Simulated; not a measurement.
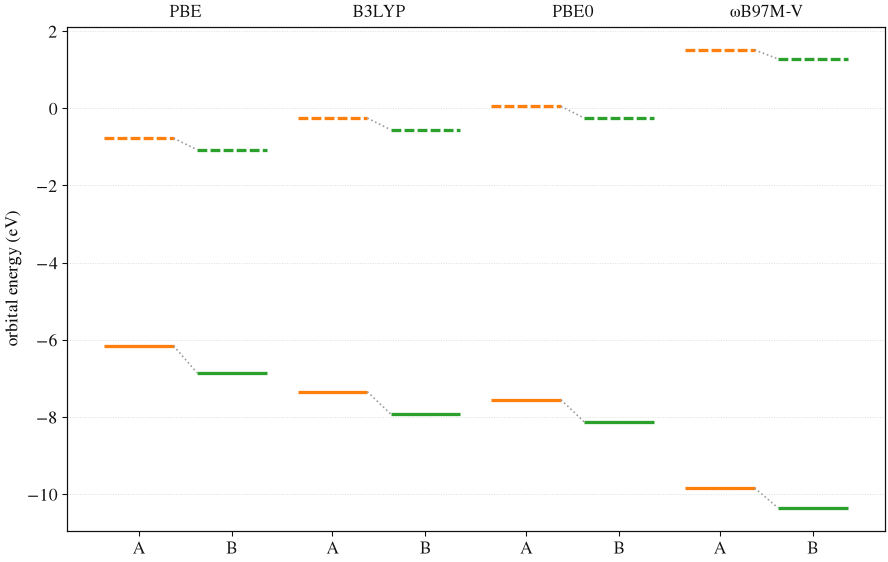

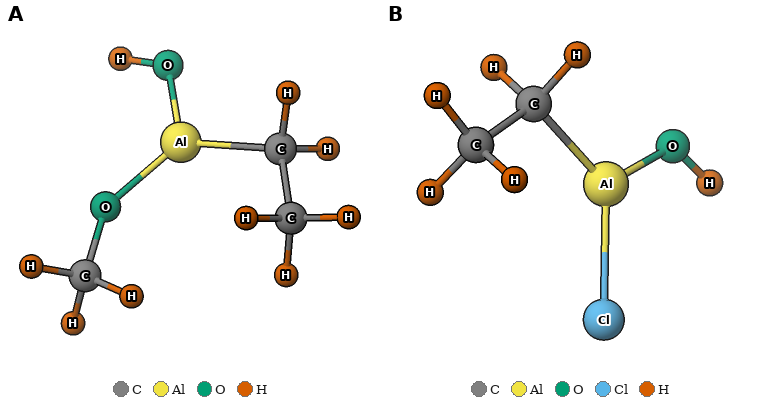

One change: A, C₃H₉AlO₂ (SMILES C[CH2][Al]([OH])[O]C), becomes B, C₂H₆AlClO (SMILES C[CH2][Al]([OH])[Cl]). CH₃O (bound through O) on Al is replaced by Cl. HOMO (solid) and LUMO (dashed) computed in def2-TZVPP at PBE0-D4/def2-TZVP geometries, both minima by their frequencies, gas phase. Empty levels above zero depend strongly on the basis.

Question: What does the change do to HOMO and LUMO?

Answer: PBE: the HOMO falls by 0.69 eV, the LUMO falls by 0.29 eV, and the separation goes from 5.38 to 5.78 eV. B3LYP: the HOMO falls by 0.58 eV, the LUMO falls by 0.30 eV, and the separation goes from 7.09 to 7.37 eV. PBE0: the HOMO falls by 0.57 eV, the LUMO falls by 0.30 eV, and the separation goes from 7.60 to 7.88 eV. ωB97M-V: the HOMO falls by 0.51 eV, the LUMO falls by 0.23 eV, and the separation goes from 11.35 to 11.63 eV.

Question: Do the functionals agree on the effect?

Answer: They agree on the direction for both levels; the HOMO shift lies between −0.69 and −0.51 eV and the LUMO shift between −0.30 and −0.23 eV, while the separations themselves differ by up to 6.0 eV between functionals.

Known limits of this run: one conformer of each flexible molecule.
